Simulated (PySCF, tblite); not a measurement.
# C16H36As4: electronic excitations, NMR shifts

Wanted: electronic excitations, NMR shifts for C16H36As4.

Programs: tblite 0.8.0 and PySCF 2.14.0, with routines of our own; each step states its level. All values are computed. Atoms count from 0.

## 1. The system as given

56 atoms, charge 0, multiplicity 1; geometry from: force field, distance geometry or constructed start.

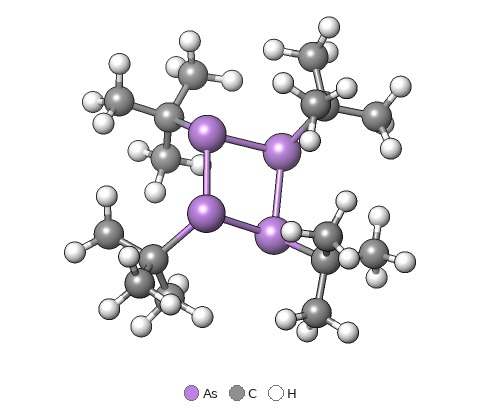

The starting geometry (arsenic purple, carbon grey, hydrogen white).

## 2. Optimising the geometry with GFN2-xTB

What the job is given:

```
{"job": {"kind": "relax", "xc": "GFN2-xTB", "basis": "xTB"}, "charge": 0, "multiplicity": 1}
As    -1.448300     0.282600     0.913700
C     -3.156700     0.053700    -0.086700
C     -2.995700    -0.678100    -1.376800
C     -3.718000     1.410800    -0.378600
C     -4.136200    -0.650600     0.808600
As     0.258400    -1.369200     0.880000
C     -0.176800    -3.218400     0.322100
C      0.323000    -3.539100    -1.048300
C     -1.632500    -3.534700     0.442200
C      0.552900    -4.094100     1.294200
As     1.220700    -0.321000    -1.030300
C      3.110800     0.082400    -0.589600
C      3.380600     0.399100     0.852900
C      3.891300    -1.144900    -0.940200
C      3.566700     1.207500    -1.471800
As    -0.284600     1.508900    -0.754800
C      0.190700     3.093300     0.341000
C     -1.068500     3.887800     0.467200
C      1.186100     3.943100    -0.381900
C      0.678700     2.786300     1.727000
H     -3.970500    -0.971200    -1.806100
H     -2.412600    -1.593300    -1.246600
H     -2.477500    -0.074000    -2.134600
H     -4.596900     1.355100    -1.044300
H     -2.995600     2.080200    -0.868900
H     -4.048500     1.924500     0.548300
H     -4.980700    -1.075300     0.242800
H     -3.691700    -1.478400     1.379500
H     -4.556800     0.025800     1.565100
H      0.201800    -4.610300    -1.287400
H     -0.200500    -2.990900    -1.849600
H      1.388200    -3.304300    -1.164000
H     -1.820100    -4.576200     0.739200
H     -2.120400    -2.892400     1.197900
H     -2.156800    -3.433200    -0.525100
H      1.649300    -3.950200     1.226500
H      0.268900    -3.878400     2.333000
H      0.367400    -5.165400     1.121000
H      3.145100     1.436400     1.110500
H      2.839200    -0.264300     1.540200
H      4.451700     0.305400     1.101700
H      4.980700    -0.959900    -0.992300
H      3.752700    -1.942600    -0.193400
H      3.591400    -1.564900    -1.914900
H      4.569100     1.570300    -1.197500
H      3.602500     0.904300    -2.535500
H      2.883100     2.062900    -1.436900
H     -1.929500     3.271100     0.766800
H     -1.345600     4.377000    -0.482600
H     -0.981700     4.691800     1.226300
H      1.263900     4.946400     0.046000
H      0.940300     4.054500    -1.451300
H      2.210300     3.536700    -0.343400
H     -0.141000     2.536900     2.420900
H      1.362800     1.924200     1.754500
H      1.221100     3.634300     2.170600
```

On the command line:

```
> OMP_NUM_THREADS=2 python large_run.py task.json out
```

One launch serves the whole session: the jobs run in the order shown.

What it wrote:

```text
step      E/eV     max force
  0   -1689.65498    1.780
  1   -1690.01298    1.140
  2   -1690.14859    0.761
  3   -1690.22145    0.400
  4   -1690.25716    0.206
  5   -1690.27429    0.169
  6   -1690.28771    0.178
  7   -1690.30036    0.187
  8   -1690.31345    0.220
  9   -1690.32872    0.235
 10   -1690.34883    0.265
 11   -1690.37359    0.297
 12   -1690.39649    0.260
 13   -1690.41332    0.210
 14   -1690.42780    0.222
 15   -1690.44133    0.185
 16   -1690.45456    0.241
 17   -1690.46739    0.251
 18   -1690.47777    0.194
 19   -1690.48638    0.157
 20   -1690.49523    0.144
 21   -1690.50493    0.190
 22   -1690.51450    0.227
 23   -1690.52328    0.219
 24   -1690.53135    0.151
 25   -1690.53963    0.132
 26   -1690.54833    0.145
 27   -1690.55560    0.150
 28   -1690.56081    0.112
 29   -1690.56504    0.091
 30   -1690.56927    0.095
 31   -1690.57394    0.107
 32   -1690.57946    0.141
 33   -1690.58629    0.148
 34   -1690.59489    0.180
 35   -1690.60499    0.209
 36   -1690.61449    0.146
 37   -1690.62161    0.151
 38   -1690.62771    0.128
 39   -1690.63385    0.173
 40   -1690.64160    0.186
 41   -1690.64976    0.149
 42   -1690.65587    0.103
 43   -1690.65863    0.082
 44   -1690.66209    0.092
 45   -1690.66490    0.083
 46   -1690.66796    0.081
 47   -1690.67078    0.101
 48   -1690.67370    0.112
 49   -1690.67671    0.100
 50   -1690.67995    0.092
 51   -1690.68328    0.087
 52   -1690.68660    0.101
 53   -1690.68987    0.099
 54   -1690.69313    0.081
 55   -1690.69648    0.088
 56   -1690.69998    0.104
 57   -1690.70361    0.098
 58   -1690.70706    0.091
 59   -1690.70993    0.109
 60   -1690.71237    0.092
 61   -1690.71493    0.088
 62   -1690.71880    0.135
 63   -1690.72313    0.167
 64   -1690.72776    0.127
 65   -1690.73126    0.110
 66   -1690.73405    0.126
 67   -1690.73692    0.121
 68   -1690.74037    0.120
 69   -1690.74400    0.091
 70   -1690.74714    0.080
 71   -1690.74961    0.071
 72   -1690.75169    0.090
 73   -1690.75348    0.070
 74   -1690.75491    0.061
 75   -1690.75607    0.054
 76   -1690.75718    0.059
 77   -1690.75842    0.059
 78   -1690.75993    0.061
 79   -1690.76177    0.072
 80   -1690.76412    0.080
 81   -1690.76728    0.108
 82   -1690.77140    0.118
 83   -1690.77589    0.111
 84   -1690.77964    0.110
 85   -1690.78213    0.082
 86   -1690.78378    0.065
 87   -1690.78520    0.046
 88   -1690.78643    0.055
 89   -1690.78769    0.054
 90   -1690.78874    0.048
 91   -1690.78984    0.043
 92   -1690.79120    0.057
 93   -1690.79290    0.068
 94   -1690.79480    0.068
 95   -1690.79669    0.079
 96   -1690.79862    0.087
 97   -1690.80057    0.070
 98   -1690.80252    0.068
 99   -1690.80429    0.065
100   -1690.80573    0.056
101   -1690.80697    0.052
102   -1690.80819    0.056
103   -1690.80937    0.055
104   -1690.81071    0.063
105   -1690.81257    0.093
106   -1690.81535    0.123
107   -1690.81922    0.132
108   -1690.82376    0.106
109   -1690.82766    0.088
110   -1690.83021    0.065
111   -1690.83184    0.060
112   -1690.83303    0.061
113   -1690.83413    0.064
114   -1690.83536    0.071
115   -1690.83669    0.058
116   -1690.83775    0.048
117   -1690.83875    0.048
118   -1690.83990    0.067
119   -1690.84125    0.083
120   -1690.84268    0.062
121   -1690.84405    0.055
122   -1690.84546    0.061
123   -1690.84702    0.069
124   -1690.84857    0.068
125   -1690.84990    0.055
126   -1690.85105    0.066
127   -1690.85216    0.075
128   -1690.85343    0.085
129   -1690.85491    0.069
130   -1690.85657    0.056
131   -1690.85857    0.072
132   -1690.86107    0.085
133   -1690.86352    0.076
134   -1690.86531    0.057
135   -1690.86655    0.046
136   -1690.86765    0.055
137   -1690.86880    0.059
138   -1690.86991    0.057
139   -1690.87082    0.053
140   -1690.87155    0.041
141   -1690.87215    0.042
142   -1690.87266    0.034
143   -1690.87310    0.029
144   -1690.87354    0.032
145   -1690.87406    0.038
146   -1690.87474    0.041
147   -1690.87546    0.043
148   -1690.87610    0.043
149   -1690.87664    0.044
150   -1690.87716    0.038
151   -1690.87775    0.039
152   -1690.87837    0.042
153   -1690.87899    0.050
154   -1690.87957    0.043
155   -1690.88005    0.031
156   -1690.88044    0.027
157   -1690.88075    0.026
158   -1690.88102    0.029
159   -1690.88126    0.027
160   -1690.88149    0.025
161   -1690.88175    0.026
162   -1690.88205    0.031
163   -1690.88241    0.040
164   -1690.88275    0.041
165   -1690.88304    0.034
166   -1690.88329    0.026
167   -1690.88355    0.025
168   -1690.88383    0.032
169   -1690.88410    0.031
170   -1690.88433    0.019
```

Step by step:

| step | energy from step 0 (eV) | largest force (eV/Å) |
| --- | --- | --- |
| 0 | 0.0000 | 1.7806 |
| 1 | -0.3580 | 1.1402 |
| 2 | -0.4936 | 0.7610 |
| 3 | -0.5665 | 0.4000 |
| 4 | -0.6022 | 0.2058 |
| 5 | -0.6193 | 0.1688 |
| 6 | -0.6327 | 0.1779 |
| 7 | -0.6454 | 0.1868 |
| 8 | -0.6585 | 0.2197 |
| 22 | -0.8595 | 0.2271 |
| 36 | -0.9595 | 0.1462 |
| 51 | -1.0283 | 0.0867 |
| 65 | -1.0763 | 0.1104 |
| 79 | -1.1068 | 0.0718 |
| 94 | -1.1398 | 0.0681 |
| 108 | -1.1688 | 0.1058 |
| 122 | -1.1905 | 0.0617 |
| 137 | -1.2138 | 0.0594 |
| 151 | -1.2228 | 0.0386 |
| 166 | -1.2283 | 0.0266 |
| 167 | -1.2286 | 0.0248 |
| 168 | -1.2288 | 0.0323 |
| 169 | -1.2291 | 0.0306 |
| 170 | -1.2294 | 0.0196 |

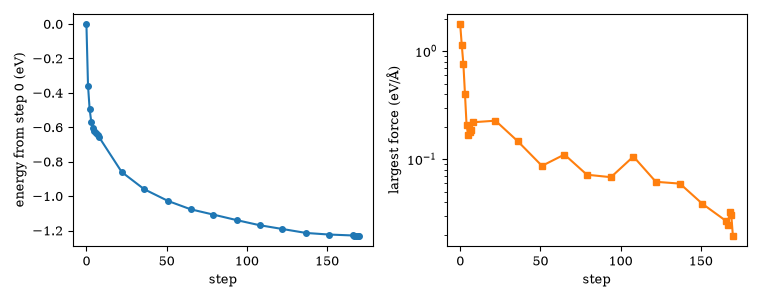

Energy and force, step by step.

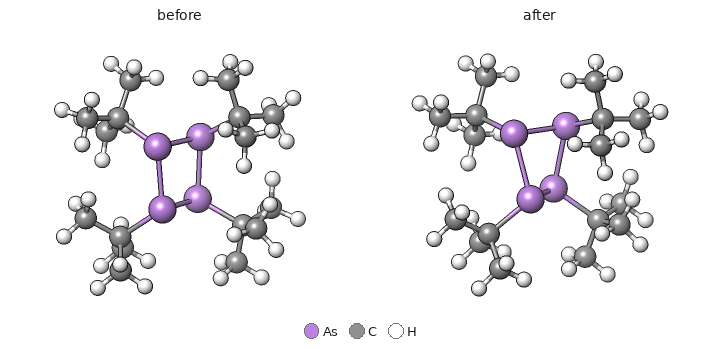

Before and after, at one scale.

Close pairs (by a distance rule), those that changed most:

| bond | before (Å) | after (Å) | change (Å) |
| --- | --- | --- | --- |
| As0–As5 | 2.375 | 2.527 | +0.152 |
| As10–As15 | 2.385 | 2.505 | +0.119 |
| As0–As15 | 2.375 | 2.459 | +0.083 |
| As15–C16 | 1.984 | 2.060 | +0.075 |
| As5–C6 | 1.980 | 2.050 | +0.070 |
| As0–C1 | 1.993 | 2.063 | +0.070 |
| As10–C11 | 1.982 | 2.047 | +0.065 |
| C16–C17 | 1.494 | 1.528 | +0.034 |

The final coordinates are the input of the step that follows.

## 3. Electronic excitations: TDDFT PBE0/def2-SVP

What the job is given:

```
{"job": {"kind": "uv", "basis": "def2-SVP", "grid": 1, "kgrid": 0, "vcut": 1.5, "nstates": 8, "ntriplets": 3, "tda": false, "delta": ["ip_vertical"], "pop": true, "xc": "PBE0"}, "charge": 0, "multiplicity": 1}
As    -1.858004     0.485289     0.756786
C     -3.201918    -0.012068    -0.727187
C     -2.605546    -0.693051    -1.947429
C     -3.853902     1.301353    -1.154325
C     -4.278289    -0.902515    -0.112068
As     0.209239    -0.936224     1.063273
C     -0.084076    -2.957041     0.880990
C      0.047770    -3.480241    -0.538817
C     -1.446164    -3.322791     1.450875
C      0.997427    -3.596204     1.749480
As     0.856510    -0.198896    -1.134015
C      2.890543     0.016931    -1.043600
C      3.440309     0.491831     0.290308
C      3.476167    -1.359674    -1.347040
C      3.283916     0.991190    -2.148395
As    -0.414659     1.902130    -0.641109
C      0.258481     3.099623     0.893542
C     -0.934487     3.987023     1.247530
C      1.376333     3.982952     0.348405
C      0.716789     2.382823     2.154622
H     -3.386598    -0.929693    -2.671903
H     -2.114507    -1.628084    -1.675798
H     -1.872099    -0.042631    -2.438362
H     -4.658032     1.117314    -1.867137
H     -3.122171     1.963458    -1.627062
H     -4.274815     1.815706    -0.288721
H     -5.086267    -1.077343    -0.823832
H     -3.873793    -1.870798     0.179298
H     -4.699816    -0.427841     0.776412
H     -0.050225    -4.566979    -0.559548
H     -0.722781    -3.064058    -1.188638
H      1.021794    -3.221416    -0.959665
H     -1.567374    -4.406025     1.510752
H     -1.562925    -2.910532     2.455482
H     -2.244254    -2.928848     0.823314
H      1.992565    -3.349108     1.374125
H      0.922239    -3.235432     2.778036
H      0.899075    -4.682892     1.759988
H      3.155004     1.524176     0.485032
H      3.076591    -0.140034     1.107854
H      4.531151     0.444226     0.291390
H      4.563536    -1.313476    -1.433162
H      3.234235    -2.059910    -0.543742
H      3.076054    -1.753698    -2.285012
H      4.367672     1.109575    -2.200537
H      2.933509     0.627744    -3.117392
H      2.839388     1.973827    -1.974651
H     -1.753635     3.384546     1.651299
H     -1.298664     4.511660     0.362121
H     -0.654169     4.729495     1.995525
H      1.682877     4.724941     1.087161
H      1.036390     4.510072    -0.545769
H      2.251597     3.393264     0.078961
H     -0.108521     1.810286     2.593798
H      1.540708     1.696954     1.956913
H      1.055485     3.106652     2.897977
```

With the program's defaults for keys left out, this is: TDDFT PBE0/def2-SVP, vertical, gas phase, core orbitals frozen in the response, virtual orbitals cut by energy.

What it wrote:

```text
start: PBE on a coarse grid of 181260 points
cycle   1  E = -9570.8098735145  dE = -1.837e+00  |g| = 1.150e+00  |ddm| = 7.686e+00
cycle   2  E = -9570.3075749138  dE =  5.023e-01  |g| = 1.777e+00  |ddm| = 3.309e+00
cycle   3  E = -9571.1099946653  dE = -8.024e-01  |g| = 3.167e-01  |ddm| = 2.352e+00
cycle   4  E = -9571.1377268205  dE = -2.773e-02  |g| = 9.666e-02  |ddm| = 5.712e-01
cycle   5  E = -9571.1399495533  dE = -2.223e-03  |g| = 3.457e-02  |ddm| = 1.613e-01
cycle   6  E = -9571.1400955572  dE = -1.460e-04  |g| = 2.389e-02  |ddm| = 8.725e-02
cycle   7  E = -9571.1402862300  dE = -1.907e-04  |g| = 3.832e-03  |ddm| = 4.307e-02
final grid: 181260 points
cycle   8  E = -9571.5382989622  dE = -1.271e-02  |g| = 1.097e-01  |ddm| = 6.623e-01
cycle   9  E = -9571.5382179156  dE =  8.105e-05  |g| = 1.018e-01  |ddm| = 1.637e-01
cycle  10  E = -9571.5393155163  dE = -1.098e-03  |g| = 1.886e-02  |ddm| = 1.001e-01
cycle  11  E = -9571.5394294043  dE = -1.139e-04  |g| = 3.006e-03  |ddm| = 2.891e-02
cycle  12  E = -9571.5394274391  dE =  1.965e-06  |g| = 2.070e-03  |ddm| = 7.825e-03
cycle  13  E = -9571.5394283029  dE = -8.638e-07  |g| = 4.129e-04  |ddm| = 3.558e-03
cycle  14  E = -9571.5394292131  dE = -9.102e-07  |g| = 1.363e-04  |ddm| = 8.525e-04
cycle  15  E = -9571.5394290572  dE =  1.559e-07  |g| = 2.983e-05  |ddm| = 2.738e-04
converged SCF energy = -9571.5394290572
Vertical ionisation energy (delta-SCF) = 6.9094 eV   <S^2> = 0.759

Static polarisability (au): isotropic 308.057, principal 249.276 334.279 340.616

Singlet excitations
state   eV       nm        f      main configurations
  1   3.4721    357.1   0.00393   H->L 0.99
  2   3.8759    319.9   0.00614   H->L+1 0.70, H-1->L 0.28
  3   4.2079    294.6   0.00635   H-1->L 0.59, H->L+1 0.23, H-1->L+1 0.09
  4   4.2505    291.7   0.00885   H-1->L+1 0.60, H-2->L 0.33
  5   4.2848    289.4   0.02530   H-2->L 0.58, H-1->L+1 0.29
  6   4.3713    283.6   0.01452   H->L+2 0.89
  7   4.5026    275.4   0.04988   H-2->L+1 0.87
  8   4.9281    251.6   0.01229   H-1->L+2 0.89

Triplet excitations (Tamm-Dancoff, eV): 3.1086 3.3013 3.3807
```

Wall time 4.5 min (2 threads of Intel Xeon 6975P-C, shared host); peak memory 1.6 GiB.

Frontier orbitals and where they lie:

| orbital | eV | atoms |
| --- | --- | --- |
| HOMO−4 | -7.37 | As0 24 %, As15 23 %, C1 10 % |
| HOMO−3 | -7.09 | As10 26 %, As5 26 %, As15 6 % |
| HOMO−2 | -6.29 | As15 26 %, As0 23 %, As10 15 % |
| HOMO−1 | -6.15 | As0 31 %, As15 26 %, As5 13 % |
| HOMO | -5.62 | As5 29 %, As10 28 %, As15 13 % |
| LUMO | -0.99 | As5 26 %, As0 24 %, As10 16 % |
| LUMO+1 | -0.70 | As15 28 %, As0 27 %, As10 13 % |
| LUMO+2 | -0.16 | As10 30 %, As5 22 %, As15 14 % |
| LUMO+3 | 0.47 | As15 19 %, As0 17 %, As5 14 % |

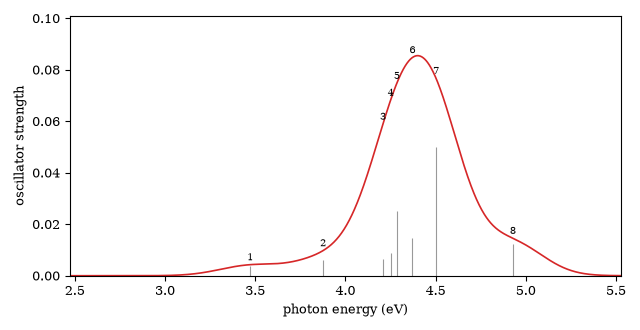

Absorption spectrum from the 8 singlet states computed; above the last one it falls off for lack of states. Lines are broadened to a width of 0.40 eV (Gaussian).

Ground-state properties from the same run:

| property | computed |
| --- | --- |
| dipole moment (D) | 0.98 |
| polarisability (Å³) | 45.65 |
| HOMO–LUMO gap (eV) | 4.63 |
| −ε(HOMO) (eV) | 5.62 |

[end of part 1 of 2]
